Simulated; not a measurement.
## Run report: TiSi₂N₃, geometry relaxation (part 1 of 3)

- system: TiSi₂N₃ (P1, 12 atoms in the cell)
- method: DFT PBE, scalar-relativistic, plane waves, PAW

The structure was made by a generator, so it may or may not be a known phase. The run did not end well. Figures and captions count atoms from 1; the log counts them from 0 in places.

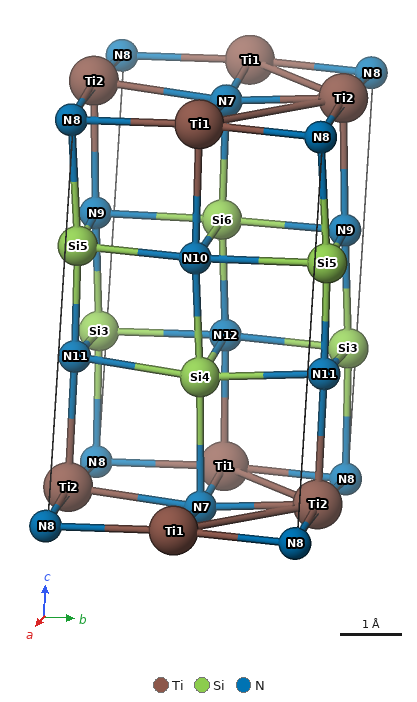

*The structure as given in the input (ball-and-stick view of the cell of the calculation, seen slightly off an axis; atoms are numbered from 1 in the order of the input).*

## Input file
```yaml
crystal:
  lattice:
    - [-2.9650088285, 2.9339866741, 0.0115693075]
    - [3.0007891287, 2.9697669742, 0.0395089734]
    - [1.4520893913, -1.5225969758, -6.4386227793]
  atoms:
    - { symbol: Ti, position: [0.9943220791, 0.502875725, 1.0032935986] }
    - { symbol: Ti, position: [0.4883444949, -0.0230210321, 1.0077569967] }
    - { symbol: Si, position: [0.1566903811, 0.9989265891, 0.3400355958] }
    - { symbol: Si, position: [0.6797283965, 0.5113387779, 0.3315079955] }
    - { symbol: Si, position: [0.8252280251, 1.0169985902, 0.6562953111] }
    - { symbol: Si, position: [0.3360545092, 0.4953658137, 0.6639086347] }
    - { symbol: "N", position: [0.5041612548, 0.5134553428, -0.0160646542] }
    - { symbol: "N", position: [-0.0057330872, -0.0090597428, -0.0076154781] }
    - { symbol: "N", position: [0.3396463952, -0.010591476, 0.6593093962] }
    - { symbol: "N", position: [0.8261444448, 0.4894396847, 0.6465134113] }
    - { symbol: "N", position: [0.6850584095, 1.0067919725, 0.3615880966] }
    - { symbol: "N", position: [0.1703546971, 0.5074797551, 0.3534710958] }
basis:
  ecutwfc: 420
kpoints:
  mp_grid: { grid: [6, 6, 6] }
hamiltonian:
  xc: pbe
scf:
  occupations: { method: gaussian, width: 0.2 }
  lower_state_search: "off"
output:
  forces: true
  stress: true
  eigenvalues: true
relax:
  adjacent_minimum: "off"
  f_tol: 0.025
  max_steps: 60
  cell: { stress_tol: 0.25 }
```

Machine: 1 thread of Intel Xeon (Granite Rapids), 128 GiB of memory available, shared host.

Run as:
```bash
dft run input.yaml --threads 1 --pin off --max-ram 2560MiB --backend cpu --events-out ev --progress --plain --runs-dir out
```

## Log
```
Engine: dft, x86_64-unknown-linux-gnu
Pseudopotentials: kind: paw
Pseudopotential: Ti, paw, valence charge 12, recommended cutoff 420 eV (normal), Ti.paw
Pseudopotential: Si, paw, valence charge 4, recommended cutoff 420 eV (normal), Si.paw
Pseudopotential: N, paw, valence charge 5, recommended cutoff 420 eV (normal), N.paw
Functional definition: PBE
  parameter kappa = 0.804
  parameter beta = 0.06672455060314922
  exchange = pbe_x(kappa = kappa, mu = beta*pi^2/3)
  correlation = pbe_c(beta = beta)
Crystal: 12 atoms, lattice volume = 113.269 Å³
Basis set: ecut = 420 eV, 2203 PW (Γ), exchange–correlation on 60×60×96 points (8 copies of the dense FFT grid, shifted against one another)
Bands: 47, of which v1, the nominal top of the filled ones, is band 35 counted from 1 (34 counted from 0)
Symmetry: 1 space group operations
Space group: P1 (ITA 1), of the structure as read, at distance tolerance 4.8e-5 Å
k-points: 112 of 216 (time reversal used)
Non-local potential: Ti, projectors of the file, l = 0: 3, l = 1: 2, l = 2: 3, l = 3: 1
Non-local potential: Si, projectors of the file, l = 0: 2, l = 1: 2, l = 2: 2
Non-local potential: N, projectors of the file, l = 0: 2, l = 1: 2, l = 2: 1
PAW form: soft (Blöchl's): semilocal exchange-correlation on the pseudo side does not see the compensation charge
PAW one-centre angular grid: Ti, 590 points (default); XC on 64 Gauss nodes
PAW one-centre angular grid: Si, 110 points (default); XC on 64 Gauss nodes
PAW one-centre angular grid: N, 110 points (default); XC on 64 Gauss nodes
Initial density: superposition of atomic densities (neutral atoms: chi_scale 0, normalization atom), corrected by the library's trained network
Initial wavefunctions: pseudopotential atomic-orbital guess
Functional: x = pbe(κ = 0.804, μ = 0.2195149727645171), c = pbe(β = 0.06672455060314922)
SCF iter   1: F=—  HF=-9849.205506 eV  |F-HF|=—  |Δ(HF+E_count)|=         —  Δρ=2.26e-2  dr2=1.88e0  ethr=1.77e-3  ⟨swp⟩=7.6  Hψ=23085  notcnv=0
preconditioner: auto → Kerker (q_TF=auto, 2.518 Å⁻¹)  [metal: Δε(μ)=0.007 eV  Ē_g=10.308 eV  σ=0.200 eV  W_gap=0.02  n_scr=30 (ndim 8)  ℏωp=25.6 eV  f_vac=0.000  D(μ)=5.82/eV (n_scr^D=48)]
SCF iter   2: F=—  HF=-9849.094528 eV  |F-HF|=—  |Δ(HF+E_count)|=   1.11e-1  Δρ=1.09e-2  dr2=5.96e-1  ethr=1.77e-3  ⟨swp⟩=1.1  Hψ=6186  notcnv=0
SCF iter   3: F=—  HF=-9849.041592 eV  |F-HF|=—  |Δ(HF+E_count)|=   5.29e-2  Δρ=1.92e-3  dr2=1.91e-2  ethr=8.51e-4  ⟨swp⟩=1.1  Hψ=4974  notcnv=0
SCF iter   4: F=—  HF=-9849.039042 eV  |F-HF|=—  |Δ(HF+E_count)|=   2.55e-3  Δρ=5.67e-4  dr2=4.14e-4  ethr=2.72e-5  ⟨swp⟩=2.6  Hψ=7165  notcnv=0  defer=2
SCF iter   5: F=—  HF=-9849.038981 eV  |F-HF|=—  |Δ(HF+E_count)|=   6.05e-5  Δρ=1.37e-4  dr2=3.47e-5  ethr=5.91e-7  ⟨swp⟩=2.3  Hψ=7790  notcnv=0  defer=7
SCF iter   6: F=—  HF=-9849.038965 eV  |F-HF|=—  |Δ(HF+E_count)|=   1.61e-5  Δρ=4.53e-5  dr2=2.31e-6  ethr=4.95e-8  ⟨swp⟩=2.3  Hψ=8064  notcnv=0  defer=109
SCF iter   7: F=—  HF=-9849.038965 eV  |F-HF|=—  |Δ(HF+E_count)|=   1.31e-7  Δρ=1.01e-5  dr2=1.39e-7  ethr=3.30e-9  ⟨swp⟩=2.0  Hψ=7684  notcnv=0  defer=109
SCF iter   8: F=-9849.038965 eV  HF=-9849.038965 eV  |F-HF|=9.49e-9  |Δ(HF+E_count)|=   4.40e-9  Δρ=2.49e-6  dr2=1.33e-8  ethr=1.43e-10  ⟨swp⟩=11.2  Hψ=21616  notcnv=0
SCF 1 converged in 8 iterations: F = -9849.038965 eV  dr2 = 1.33e-8
  greatest PAW one-centre occupation: 0.999 electrons in one spin orbital (limit 2), on the Ti atom at site 1 (counted from 0), in its partial waves of l = 0
relax step   1: F+E_penalty+E_count = -9849.03896482 eV  Δ(F+E_penalty+E_count) = +0.000e0 eV  max|allowed force component| = 1.955e0 eV/Å  Δτ_max = 0.0000 Å  P = +0.465 GPa  Ω = 113.269 Å³  (8 SCF iters, dr2 threshold 1.00e-7 eV, accepted)
Crystal: 12 atoms, lattice volume = 113.186 Å³
Basis set: ecut = 420 eV, 2191 PW (Γ), exchange–correlation on 60×60×96 points (8 copies of the dense FFT grid, shifted against one another)
Initial density: handed on by an earlier stage of this run
Initial wavefunctions: those handed on with the density
iter 1 solved again at ethr=7.55e-5 eV; its pass at ethr=3.10e-3 eV (dr2=5.29e-2 eV) is discarded
SCF iter   1: F=—  HF=-9849.316065 eV  |F-HF|=—  |Δ(HF+E_count)|=         —  Δρ=7.92e-3  dr2=5.37e-2  ethr=7.55e-5  ⟨swp⟩=1.0  Hψ=26314  notcnv=0
preconditioner: auto → Kerker (q_TF=auto, 2.518 Å⁻¹)  [metal: Δε(μ)=0.004 eV  Ē_g=10.484 eV  σ=0.200 eV  W_gap=0.01  n_scr=30 (ndim 8)  ℏωp=25.6 eV  f_vac=0.000  D(μ)=6.05/eV (n_scr^D=48)]
SCF iter   2: F=—  HF=-9849.309808 eV  |F-HF|=—  |Δ(HF+E_count)|=   6.26e-3  Δρ=4.40e-3  dr2=1.92e-2  ethr=7.55e-5  ⟨swp⟩=1.0  Hψ=5264  notcnv=0
SCF iter   3: F=—  HF=-9849.306181 eV  |F-HF|=—  |Δ(HF+E_count)|=   3.63e-3  Δρ=5.41e-4  dr2=4.27e-4  ethr=2.74e-5  ⟨swp⟩=2.2  Hψ=6917  notcnv=0
SCF iter   4: F=—  HF=-9849.306139 eV  |F-HF|=—  |Δ(HF+E_count)|=   4.20e-5  Δρ=1.46e-4  dr2=2.95e-5  ethr=6.10e-7  ⟨swp⟩=2.2  Hψ=7677  notcnv=0
SCF iter   5: F=—  HF=-9849.306136 eV  |F-HF|=—  |Δ(HF+E_count)|=   2.21e-6  Δρ=3.72e-5  dr2=1.96e-6  ethr=4.21e-8  ⟨swp⟩=2.3  Hψ=8090  notcnv=0
SCF iter   6: F=-9849.306136 eV  HF=-9849.306136 eV  |F-HF|=7.24e-8  |Δ(HF+E_count)|=   1.20e-7  Δρ=9.88e-6  dr2=1.26e-7  ethr=1.71e-9  ⟨swp⟩=7.3  Hψ=21260  notcnv=0
SCF 2 converged in 6 iterations: F = -9849.306136 eV  dr2 = 1.26e-7
[... from here on the iterations of each SCF are left out, up to the last one ...]
relax step   2: F+E_penalty+E_count = -9849.30613613 eV  Δ(F+E_penalty+E_count) = -2.672e-1 eV  max|allowed force component| = 9.902e-1 eV/Å  Δτ_max = 0.0806 Å  P = -0.472 GPa  Ω = 113.186 Å³  energy of the carried Pulay correction = +2.420e-4 eV  (6 SCF iters, dr2 threshold 1.20e-6 eV, accepted)
Crystal: 12 atoms, lattice volume = 114.079 Å³
preconditioner: auto → Kerker (q_TF=auto, 2.515 Å⁻¹)  [metal: Δε(μ)=0.002 eV  Ē_g=10.463 eV  σ=0.200 eV  W_gap=0.00  n_scr=30 (ndim 8)  ℏωp=25.5 eV  f_vac=0.000  D(μ)=5.28/eV (n_scr^D=40)]
SCF 3 converged in 7 iterations: F = -9850.197474 eV  dr2 = 3.43e-7
relax step   3: F+E_penalty+E_count = -9850.19747437 eV  Δ(F+E_penalty+E_count) = -8.913e-1 eV  max|allowed force component| = 2.195e0 eV/Å  Δτ_max = 0.2000 Å  P = -2.968 GPa  Ω = 114.079 Å³  energy of the carried Pulay correction = -2.342e-3 eV  (7 SCF iters, dr2 threshold 1.20e-6 eV, accepted)
Crystal: 12 atoms, lattice volume = 112.943 Å³
Basis set: ecut = 420 eV, 2177 PW (Γ), exchange–correlation on 60×60×96 points (8 copies of the dense FFT grid, shifted against one another)
preconditioner: auto → Kerker (q_TF=auto, 2.519 Å⁻¹)  [metal: Δε(μ)=0.009 eV  Ē_g=10.568 eV  σ=0.200 eV  W_gap=0.03  n_scr=34 (ndim 8)  ℏωp=25.7 eV  f_vac=0.000  D(μ)=3.14/eV (n_scr^D=24)]
SCF 4 converged in 7 iterations: F = -9851.769830 eV  dr2 = 8.14e-7
relax step   4: F+E_penalty+E_count = -9851.76983036 eV  Δ(F+E_penalty+E_count) = -1.572e0 eV  max|allowed force component| = 2.493e0 eV/Å  Δτ_max = 0.1946 Å  P = -0.796 GPa  Ω = 112.943 Å³  energy of the carried Pulay correction = +9.489e-4 eV  (7 SCF iters, dr2 threshold 1.20e-6 eV, accepted)
Crystal: 12 atoms, lattice volume = 111.997 Å³
Basis set: ecut = 420 eV, 2169 PW (Γ), exchange–correlation on 60×60×96 points (8 copies of the dense FFT grid, shifted against one another)
preconditioner: auto → Kerker (q_TF=auto, 2.523 Å⁻¹)  [metal: Δε(μ)=0.015 eV  Ē_g=10.666 eV  σ=0.200 eV  W_gap=0.04  n_scr=34 (ndim 8)  ℏωp=25.8 eV  f_vac=0.000  D(μ)=3.93/eV (n_scr^D=34)]
SCF 5 converged in 7 iterations: F = -9852.352739 eV  dr2 = 5.44e-7
relax step   5: F+E_penalty+E_count = -9852.35273883 eV  Δ(F+E_penalty+E_count) = -5.829e-1 eV  max|allowed force component| = 1.481e0 eV/Å  Δτ_max = 0.1947 Å  P = +5.668 GPa  Ω = 111.997 Å³  energy of the carried Pulay correction = +3.716e-3 eV  (7 SCF iters, dr2 threshold 1.20e-6 eV, accepted)
Crystal: 12 atoms, lattice volume = 114.870 Å³
Basis set: ecut = 420 eV, 2237 PW (Γ), exchange–correlation on 60×60×96 points (8 copies of the dense FFT grid, shifted against one another)
preconditioner: auto → Kerker (q_TF=auto, 2.512 Å⁻¹)  [metal: Δε(μ)=0.007 eV  Ē_g=10.403 eV  σ=0.200 eV  W_gap=0.02  n_scr=34 (ndim 8)  ℏωp=25.5 eV  f_vac=0.000  D(μ)=3.86/eV (n_scr^D=32)]
SCF 6 converged in 7 iterations: F = -9852.448071 eV  dr2 = 3.44e-7
relax step   6: F+E_penalty+E_count = -9852.44807104 eV  Δ(F+E_penalty+E_count) = -9.533e-2 eV  max|allowed force component| = 1.684e0 eV/Å  Δτ_max = 0.1320 Å  P = -2.872 GPa  Ω = 114.870 Å³  energy of the carried Pulay correction = -4.616e-3 eV  (7 SCF iters, dr2 threshold 1.20e-6 eV, accepted)
Crystal: 12 atoms, lattice volume = 109.788 Å³
Basis set: ecut = 420 eV, 2153 PW (Γ), exchange–correlation on 60×60×96 points (8 copies of the dense FFT grid, shifted against one another)
preconditioner: auto → Kerker (q_TF=auto, 2.531 Å⁻¹)  [metal: Δε(μ)=0.016 eV  Ē_g=10.805 eV  σ=0.200 eV  W_gap=0.05  n_scr=34 (ndim 8)  ℏωp=26.0 eV  f_vac=0.000  D(μ)=4.98/eV (n_scr^D=42)]
SCF 7 converged in 7 iterations: F = -9852.902542 eV  dr2 = 5.48e-7
relax step   7: F+E_penalty+E_count = -9852.90254183 eV  Δ(F+E_penalty+E_count) = -4.545e-1 eV  max|allowed force component| = 8.092e-1 eV/Å  Δτ_max = 0.1589 Å  P = +9.316 GPa  Ω = 109.788 Å³  energy of the carried Pulay correction = +1.027e-2 eV  (7 SCF iters, dr2 threshold 1.20e-6 eV, accepted)
Crystal: 12 atoms, lattice volume = 116.440 Å³
Basis set: ecut = 420 eV, 2277 PW (Γ), exchange–correlation on 60×60×96 points (8 copies of the dense FFT grid, shifted against one another)
preconditioner: auto → Kerker (q_TF=auto, 2.506 Å⁻¹)  [metal: Δε(μ)=0.019 eV  Ē_g=10.526 eV  σ=0.200 eV  W_gap=0.05  n_scr=34 (ndim 8)  ℏωp=25.3 eV  f_vac=0.000  D(μ)=4.10/eV (n_scr^D=34)]
SCF 8 converged in 8 iterations: F = -9853.444712 eV  dr2 = 1.42e-7
relax step   8: F+E_penalty+E_count = -9853.44471152 eV  Δ(F+E_penalty+E_count) = -5.422e-1 eV  max|allowed force component| = 6.238e-1 eV/Å  Δτ_max = 0.2000 Å  P = +1.832 GPa  Ω = 116.440 Å³  energy of the carried Pulay correction = -9.080e-3 eV  (8 SCF iters, dr2 threshold 1.20e-6 eV, accepted)
Crystal: 12 atoms, lattice volume = 122.082 Å³
Basis set: ecut = 420 eV, 2393 PW (Γ), exchange–correlation on 60×60×96 points (8 copies of the dense FFT grid, shifted against one another)
preconditioner: auto → Kerker (q_TF=auto, 2.487 Å⁻¹)  [metal: Δε(μ)=0.007 eV  Ē_g=10.209 eV  σ=0.200 eV  W_gap=0.02  n_scr=34 (ndim 8)  ℏωp=24.7 eV  f_vac=0.000  D(μ)=3.98/eV (n_scr^D=34)]
SCF 9 converged in 7 iterations: F = -9853.005099 eV  dr2 = 1.09e-6
relax step   9: F+E_penalty+E_count = -9853.00509939 eV  Δ(F+E_penalty+E_count) = +4.396e-1 eV  max|allowed force component| = 4.373e0 eV/Å  Δτ_max = 0.1584 Å  P = +2.469 GPa  Ω = 122.082 Å³  energy of the carried Pulay correction = -2.463e-2 eV  (7 SCF iters, dr2 threshold 1.20e-6 eV, rejected (line search))
Crystal: 12 atoms, lattice volume = 118.724 Å³
Basis set: ecut = 420 eV, 2315 PW (Γ), exchange–correlation on 60×60×96 points (8 copies of the dense FFT grid, shifted against one another)
preconditioner: auto → Kerker (q_TF=auto, 2.498 Å⁻¹)  [metal: Δε(μ)=0.019 eV  Ē_g=10.035 eV  σ=0.200 eV  W_gap=0.05  n_scr=34 (ndim 8)  ℏωp=25.0 eV  f_vac=0.000  D(μ)=4.03/eV (n_scr^D=34)]
SCF 10 converged in 10 iterations: F = -9853.661901 eV  dr2 = 2.82e-10
relax step  10: F+E_penalty+E_count = -9853.66190084 eV  Δ(F+E_penalty+E_count) = -2.172e-1 eV  max|allowed force component| = 5.315e-1 eV/Å  Δτ_max = 0.0444 Å  P = +0.144 GPa  Ω = 118.724 Å³  energy of the carried Pulay correction = -1.547e-2 eV  (10 SCF iters, accepted)
Crystal: 12 atoms, lattice volume = 120.156 Å³
Basis set: ecut = 420 eV, 2349 PW (Γ), exchange–correlation on 60×60×96 points (8 copies of the dense FFT grid, shifted against one another)
preconditioner: auto → Kerker (q_TF=auto, 2.493 Å⁻¹)  [metal: Δε(μ)=0.005 eV  Ē_g=10.177 eV  σ=0.200 eV  W_gap=0.01  n_scr=34 (ndim 8)  ℏωp=24.9 eV  f_vac=0.000  D(μ)=4.22/eV (n_scr^D=34)]
SCF 11 converged in 7 iterations: F = -9853.905843 eV  dr2 = 8.89e-8
relax step  11: F+E_penalty+E_count = -9853.90584267 eV  Δ(F+E_penalty+E_count) = -2.439e-1 eV  max|allowed force component| = 3.473e-1 eV/Å  Δτ_max = 0.0525 Å  P = +1.063 GPa  Ω = 120.156 Å³  energy of the carried Pulay correction = -1.941e-2 eV  (7 SCF iters, dr2 threshold 1.20e-6 eV, accepted)
Crystal: 12 atoms, lattice volume = 122.436 Å³
Basis set: ecut = 420 eV, 2387 PW (Γ), exchange–correlation on 60×60×96 points (8 copies of the dense FFT grid, shifted against one another)
preconditioner: auto → Kerker (q_TF=auto, 2.486 Å⁻¹)  [metal: Δε(μ)=0.001 eV  Ē_g=10.093 eV  σ=0.200 eV  W_gap=0.00  n_scr=34 (ndim 8)  ℏωp=24.7 eV  f_vac=0.000  D(μ)=4.52/eV (n_scr^D=34)]
SCF 12 converged in 7 iterations: F = -9854.135547 eV  dr2 = 1.28e-7
relax step  12: F+E_penalty+E_count = -9854.13554662 eV  Δ(F+E_penalty+E_count) = -2.297e-1 eV  max|allowed force component| = 5.607e-1 eV/Å  Δτ_max = 0.0517 Å  P = -0.215 GPa  Ω = 122.436 Å³  energy of the carried Pulay correction = -2.558e-2 eV  (7 SCF iters, dr2 threshold 1.20e-6 eV, accepted)
Crystal: 12 atoms, lattice volume = 121.778 Å³
Basis set: ecut = 420 eV, 2373 PW (Γ), exchange–correlation on 60×60×96 points (8 copies of the dense FFT grid, shifted against one another)
preconditioner: auto → Kerker (q_TF=auto, 2.488 Å⁻¹)  [metal: Δε(μ)=0.008 eV  Ē_g=10.080 eV  σ=0.200 eV  W_gap=0.02  n_scr=34 (ndim 8)  ℏωp=24.7 eV  f_vac=0.000  D(μ)=4.81/eV (n_scr^D=36)]
SCF 13 converged in 7 iterations: F = -9854.237820 eV  dr2 = 2.95e-7
relax step  13: F+E_penalty+E_count = -9854.23781963 eV  Δ(F+E_penalty+E_count) = -1.023e-1 eV  max|allowed force component| = 6.381e-1 eV/Å  Δτ_max = 0.1150 Å  P = -0.232 GPa  Ω = 121.778 Å³  energy of the carried Pulay correction = -2.381e-2 eV  (7 SCF iters, dr2 threshold 1.20e-6 eV, accepted)
Crystal: 12 atoms, lattice volume = 122.548 Å³
Basis set: ecut = 420 eV, 2415 PW (Γ), exchange–correlation on 60×60×96 points (8 copies of the dense FFT grid, shifted against one another)
preconditioner: auto → Kerker (q_TF=auto, 2.485 Å⁻¹)  [metal: Δε(μ)=0.012 eV  Ē_g=10.094 eV  σ=0.200 eV  W_gap=0.03  n_scr=32 (ndim 8)  ℏωp=24.6 eV  f_vac=0.000  D(μ)=5.22/eV (n_scr^D=40)]
SCF 14 converged in 6 iterations: F = -9854.293059 eV  dr2 = 7.18e-7
relax step  14: F+E_penalty+E_count = -9854.29305904 eV  Δ(F+E_penalty+E_count) = -5.524e-2 eV  max|allowed force component| = 3.460e-1 eV/Å  Δτ_max = 0.0420 Å  P = -1.585 GPa  Ω = 122.548 Å³  energy of the carried Pulay correction = -2.589e-2 eV  (6 SCF iters, dr2 threshold 1.20e-6 eV, accepted)
```

Run time: the PBE cell relaxation behind this (12 atoms in its input) was stopped at its time limit after 9.7 min of wall time on one thread of Intel Xeon 6975P-C (Granite Rapids). The machine was shared, so the time is rough. The program was a development build.
